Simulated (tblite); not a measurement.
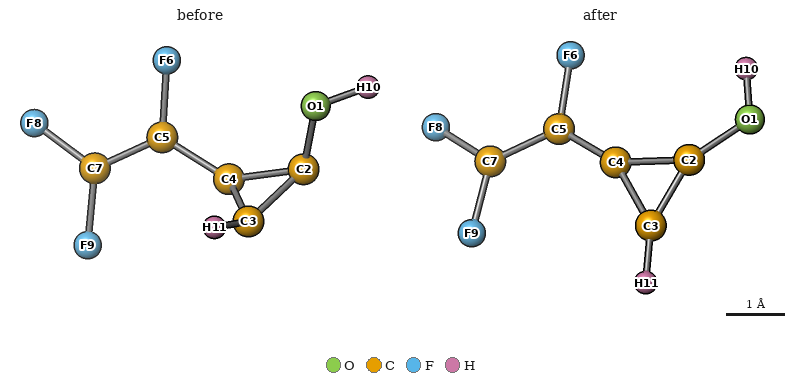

The structure of C5H2F3O (multiplicity 2) before (left) and after (right) a relaxation, at one scale.

The picture is a ball-and-stick view, seen at a tilt.

Computed with GFN2-xTB geometry optimisation, gas phase (tblite). 

Question: Describe what moved and what it gained.

Answer: After 78 geometry steps the energy has fallen by 48.7 kcal/mol. The atom that moves furthest after the best rigid fit is H11 (1.18 Å). Largest moves by element: H 1.18 Å, O 0.64 Å, C 0.62 Å, F 0.55 Å. Among the contacts that change: C3–C4 1.327 → 1.463 Å, C2–C3 1.422 → 1.337 Å, O1–C2 1.355 → 1.301 Å, C4–C5 1.402 → 1.357 Å. Among the angles between lasting bonds that change: O1–C2–C3 115.8° → 149.5°, O1–C2–C4 117.0° → 146.7°, C3–C4–C5 130.4° → 153.9°.

The GFN2-xTB geometry optimisation behind this (11 atoms in its input) took 0.4 s (wall time) on one thread of Arm Neoverse V1, with a peak memory of 0.18 GiB. The host was shared, so the time is rough.
